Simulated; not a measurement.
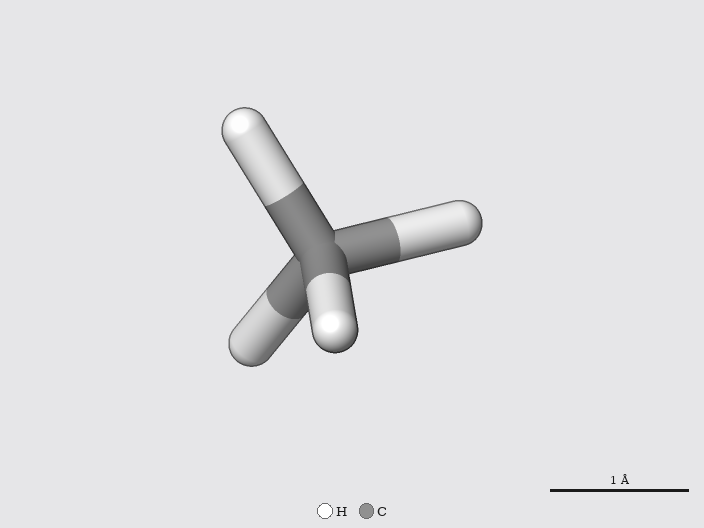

Every bond is drawn as one stick, whatever its order.

The geometry was computed by an optimisation with PBE0-D4/def2-TZVP.

Description:

The molecule is CH4. The point group is Td. Coordination: 1 C tetrahedral.

More results for the same structure follow; atom numbers are the same in all pictures, views and colours differ.

Geometry

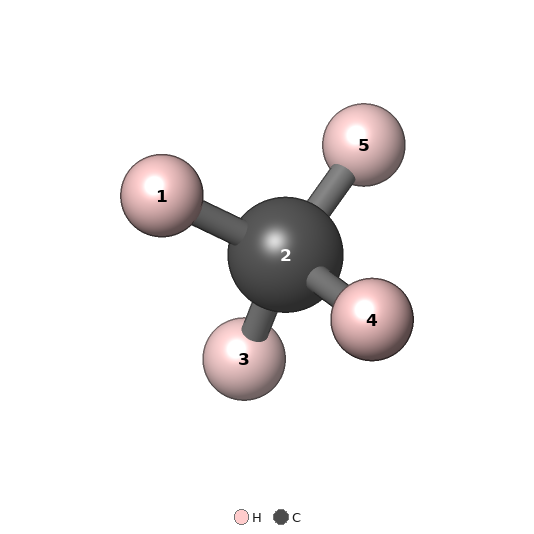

Numbered structure.

Which atoms are bonded, and how long are the bonds?

```csv
bond,length (Å)
H1–C2,1.090
C2–H3,1.090
C2–H4,1.090
C2–H5,1.090
```

Electronic properties

Method: CCSD(T)/CBS estimate, frozen core: CCSD(T) correlation extrapolated from def2-TZVPP and def2-QZVPP.

**Estimate the T1 diagnostic.**

0.007.

Charges

The questions are on Mulliken charges. Properties computed with RKS PBE0-D4/def2-TZVP.

List the Mulliken charges.

```csv
atom,value (e)
H1,0.13
C2,−0.53
H3,0.13
H4,0.13
H5,0.13
```

Vibrations

Harmonic vibrations computed with RKS PBE0-D4/def2-TZVP at a stationary point of the same level.

**How many vibrational modes are there, and where do they lie?**

9 modes: 1326, 1326, 1326, 1551, 1551, 3047, 3168, 3168, 3168 cm⁻¹.

Mulliken values depend strongly on the basis set and can even reverse the polarity of a bond.

Wall-clock times with 5 atoms in the input, where recorded: PBE0-D4/def2-TZVP relaxation, 0.55 s; PBE0-D4/def2-TZVP vibrational analysis, 1.6 s. They ran on 8 threads of Arm Neoverse V1. Launch command: `dft run in.yaml --threads 8 --pin off --events-out ev --progress --plain --max-ram 19148MiB`. This isn't a like-for-like benchmark. The hosts were shared with other jobs. The program was a development build.
